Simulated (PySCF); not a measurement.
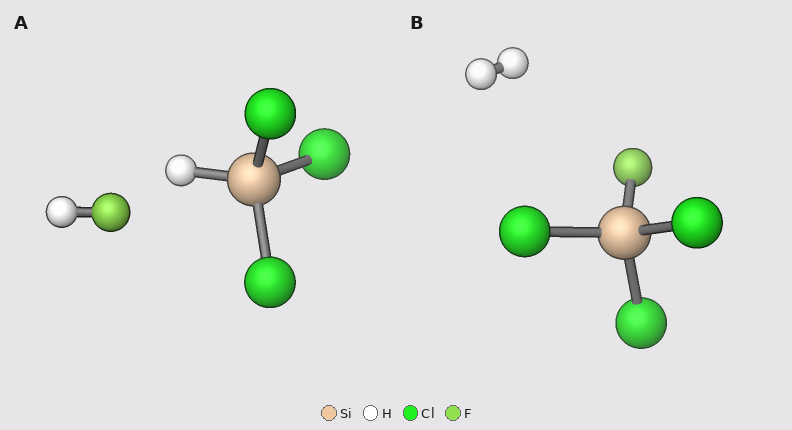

2 stationary structures of one formula. Geometries: PBE0-D4/def2-TZVP. Electronic energies: B3LYP-D4/def2-TZVPP (PySCF 2.14.0), without zero-point energy. No frequency run is at hand to confirm each as a minimum. Each is one conformer, not always the lowest.

**Which structure is the most stable?**

B is lowest; A lies 27.7 kcal/mol above it (Cs).

Timing: of two timed runs behind this (B3LYP-D4/def2-TZVPP; inputs of 7 atoms), the shorter took 13 s of wall time and the longer 14 s, on 4 threads of Arm Neoverse V2. The hosts were shared with other jobs.
